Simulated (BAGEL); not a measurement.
# HF/STO-3G (density fitting with qzvpp-jkfit) run of C2H4FNO (SMILES NC1(F)CO1)

Aim: the energy change on altering one bond length of C2H4FNO at HF/STO-3G (density fitting with qzvpp-jkfit), from 2 runs. 

The results are computed with BAGEL 1.2.2.

### 1 The molecule

The species is C2H4FNO (9 atoms), meant as a singlet with charge 0. As SMILES, `NC1(F)CO1`. The shape is that of a PBE0-D4/def2-TZVP optimisation. This is one conformer, not always the lowest.

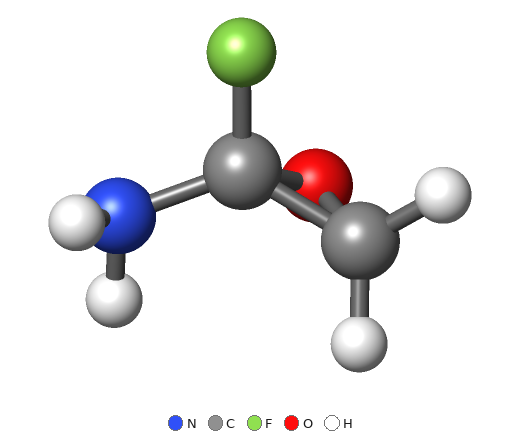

Viewed from a chosen angle; nitrogen blue, carbon grey, fluorine green, oxygen red, hydrogen white.

### 2 The energy at HF/STO-3G (density fitting with qzvpp-jkfit)

Contents of job.json:

```json
{ "bagel" : [

{
  "title" : "molecule",
  "basis" : "sto-3g",
  "df_basis" : "qzvpp-jkfit",
  "angstrom" : "true",
  "geometry" : [
    { "atom" : "N", "xyz" : [      -0.275500,       1.234500,       0.644100 ] },
    { "atom" : "C", "xyz" : [       0.424000,       0.227000,      -0.036500 ] },
    { "atom" : "F", "xyz" : [       1.739500,       0.303100,       0.279000 ] },
    { "atom" : "C", "xyz" : [      -0.054500,      -1.069100,      -0.506300 ] },
    { "atom" : "O", "xyz" : [       0.144700,       0.081800,      -1.367600 ] },
    { "atom" : "H", "xyz" : [      -0.209800,       1.133000,       1.647300 ] },
    { "atom" : "H", "xyz" : [      -1.240500,       1.274000,       0.351000 ] },
    { "atom" : "H", "xyz" : [      -1.093500,      -1.353900,      -0.363500 ] },
    { "atom" : "H", "xyz" : [       0.653900,      -1.876800,      -0.664800 ] }
  ]
},

{ "title" : "hf" },

{ "title" : "print", "file" : "orbitals.molden", "orbitals" : "true" }

]}
```

The run is started by

```bash
$ BAGEL_NUM_THREADS=1 BAGEL job.json > job.out
```

Standard output:

```text
* using 1 threads per process

  ===============================================================
  ===============================================================

  *** Geometry ***

  { "atom" : "N", "xyz" : [     -0.520620,      2.332867,      1.217173 ] },
  { "atom" : "C", "xyz" : [      0.801244,      0.428968,     -0.068975 ] },
  { "atom" : "F", "xyz" : [      3.287179,      0.572776,      0.527234 ] },
  { "atom" : "C", "xyz" : [     -0.102990,     -2.020306,     -0.956768 ] },
  { "atom" : "O", "xyz" : [      0.273443,      0.154580,     -2.584389 ] },
  { "atom" : "H", "xyz" : [     -0.396465,      2.141060,      3.112946 ] },
  { "atom" : "H", "xyz" : [     -2.344205,      2.407511,      0.663294 ] },
  { "atom" : "H", "xyz" : [     -2.066416,     -2.558500,     -0.686915 ] },
  { "atom" : "H", "xyz" : [      1.235692,     -3.546638,     -1.256290 ] },

  Number of auxiliary basis functions:      453

  Since a DF basis is specified, we compute 2- and 3-index integrals:
    o Being stored without compression. Storage requirement is 0.003 GB

  Number of basis functions:       29
  Number of electrons      :       40

    * METHOD: MOLECULE                             0.15

  *** RHF ***

  === Nuclear Repulsion ===
   189.1234960813

      * DIIS with orbital gradients will be used.

  === RHF iteration (sto-3g) ===
      0       -302.55139607          0.02397393           0.01
      1       -302.68283637          0.00880461           0.01
      2       -302.69899315          0.00146243           0.01
      3       -302.70008610          0.00035972           0.01
      4       -302.70015440          0.00008020           0.01
      5       -302.70015774          0.00001651           0.01
      6       -302.70015787          0.00000585           0.01
      7       -302.70015789          0.00000217           0.01
      8       -302.70015789          0.00000035           0.01
      9       -302.70015789          0.00000009           0.01
     10       -302.70015789          0.00000003           0.01
     11       -302.70015789          0.00000001           0.01
    * SCF iteration converged.

    * Permanent dipole moment:
           (    0.710904,     0.568528,    -0.673045) a.u.

    * METHOD: HF                                   0.25

    * METHOD: PRINT                                0.00

  ===============================================================
```

It took 0.52 s on 1 thread of Arm Neoverse V1, shared host.

### 3 The distorted shape, same level

Contents of job.json:

```json
{ "bagel" : [

{
  "title" : "molecule",
  "basis" : "sto-3g",
  "df_basis" : "qzvpp-jkfit",
  "angstrom" : true,
  "geometry" : [
    { "atom" : "N", "xyz" : [       0.971254,       1.576247,       0.472746 ] },
    { "atom" : "C", "xyz" : [       1.670754,       0.568747,      -0.207854 ] },
    { "atom" : "F", "xyz" : [       2.986254,       0.644847,       0.107646 ] },
    { "atom" : "C", "xyz" : [       1.192254,      -0.727353,      -0.677654 ] },
    { "atom" : "O", "xyz" : [       1.391454,       0.423547,      -1.538954 ] },
    { "atom" : "H", "xyz" : [       1.036954,       1.474747,       1.475946 ] },
    { "atom" : "H", "xyz" : [       0.006254,       1.615747,       0.179646 ] },
    { "atom" : "H", "xyz" : [      -1.093500,      -1.353900,      -0.363500 ] },
    { "atom" : "H", "xyz" : [       1.900654,      -1.535053,      -0.836154 ] }
  ]
},

{ "title" : "hf" },

{ "title" : "print", "file" : "orbitals.molden", "orbitals" : true }

]}
```

The run is started by

```bash
$ BAGEL_NUM_THREADS=1 BAGEL job.json > job.out
```

Standard output:

```text
* using 1 threads per process

  ===============================================================
  ===============================================================

  *** Geometry ***

  { "atom" : "N", "xyz" : [      1.835404,      2.978675,      0.893360 ] },
  { "atom" : "C", "xyz" : [      3.157267,      1.074776,     -0.392787 ] },
  { "atom" : "F", "xyz" : [      5.643202,      1.218584,      0.203421 ] },
  { "atom" : "C", "xyz" : [      2.253034,     -1.374498,     -1.280580 ] },
  { "atom" : "O", "xyz" : [      2.629467,      0.800388,     -2.908202 ] },
  { "atom" : "H", "xyz" : [      1.959559,      2.786868,      2.789134 ] },
  { "atom" : "H", "xyz" : [      0.011818,      3.053319,      0.339482 ] },
  { "atom" : "H", "xyz" : [     -2.066416,     -2.558500,     -0.686915 ] },
  { "atom" : "H", "xyz" : [      3.591716,     -2.900830,     -1.580102 ] },

  Number of auxiliary basis functions:      453

  Since a DF basis is specified, we compute 2- and 3-index integrals:
    o Being stored without compression. Storage requirement is 0.003 GB

  Number of basis functions:       29
  Number of electrons      :       40

    * METHOD: MOLECULE                             0.15

  *** RHF ***

  === Nuclear Repulsion ===
   185.5362951829

      * DIIS with orbital gradients will be used.

  === RHF iteration (sto-3g) ===
      0       -302.14594348          0.02862042           0.01
      1       -302.28047728          0.01908789           0.01
      2       -302.37850581          0.00386540           0.01
      3       -302.38329473          0.00113205           0.01
      4       -302.38410375          0.00036369           0.01
      5       -302.38420340          0.00014732           0.01
      6       -302.38421713          0.00005740           0.01
      7       -302.38421938          0.00001556           0.01
      8       -302.38421956          0.00000534           0.01
      9       -302.38421958          0.00000240           0.01
     10       -302.38421959          0.00000101           0.01
     11       -302.38421959          0.00000033           0.01
     12       -302.38421959          0.00000014           0.01
     13       -302.38421959          0.00000006           0.01
     14       -302.38421959          0.00000002           0.01
     15       -302.38421959          0.00000001           0.01
     16       -302.38421959          0.00000000           0.01
    * SCF iteration converged.

    * Permanent dipole moment:
           (    0.461817,     0.454231,    -0.598247) a.u.

    * METHOD: HF                                   0.33

    * METHOD: PRINT                                0.00

  ===============================================================
```

Wall time 0.6 s (1 thread of Arm Neoverse V1, shared host).

### 4 Summary of results

At HF/STO-3G (density fitting with qzvpp-jkfit):

```
                                                         quantity          value
                                        first shape: total energy  -302.70016 Eh
                                       first shape: dipole moment         2.88 D
                                         first shape: HOMO energy       -8.82 eV
                                         first shape: LUMO energy       12.19 eV
                                       first shape: HOMO–LUMO gap       21.02 eV
                                    distorted shape: total energy  -302.38422 Eh
                                   distorted shape: dipole moment         2.24 D
                                     distorted shape: HOMO energy       -6.73 eV
                                     distorted shape: LUMO energy        2.50 eV
                                   distorted shape: HOMO–LUMO gap        9.23 eV
energy change with the C4–H8 bond stretched from 1.087 to 2.391 Å       8.597 eV
```

In words: One bond (distorted shape) is far stretched, which a spin-restricted single reference describes badly; a broken-symmetry solution may lie lower. With the C4–H8 bond stretched from 1.087 to 2.391 Å the energy rises by 8.60 eV (198 kcal/mol). The first shape isn't relaxed at this level, so the change isn't measured from a minimum. A restricted reference can't describe the breaking bond well at this length. The minimal basis adds a large error of its own.
